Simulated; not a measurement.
System: the U⁸⁰⁺ ion, configuration [Ne] 3s2. Theory: Dirac Kohn-Sham, PBE, spin-unpolarised, spherical densities, point nucleus (computed with the in-house radial solver).

Wanted: the large and small radial components of the 2p1/2 spinor.

The spinor has κ = 1: the large component has l = 1 and 0 radial nodes, the small one has l = 0. The small component carries 3.1 % of the norm; ⟨r⟩ = 0.0451 bohr and the eigenvalue is −28.59 keV.

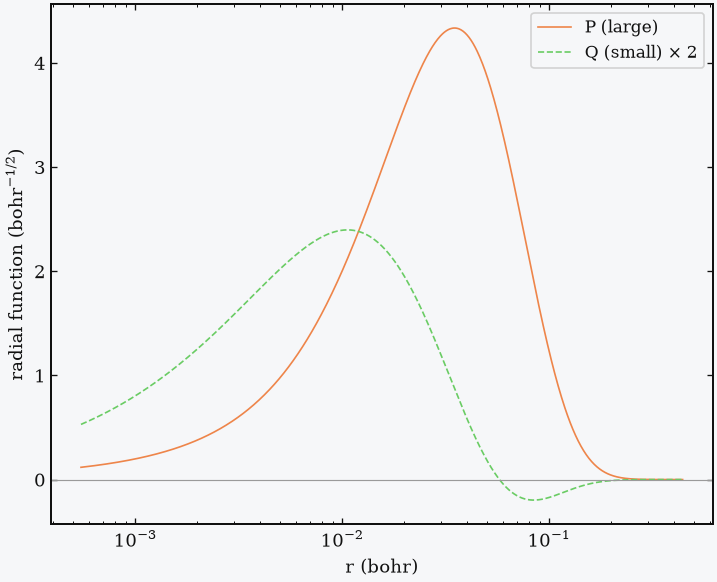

Timing: the run behind this needed 0.05 s on one thread (processor not recorded).
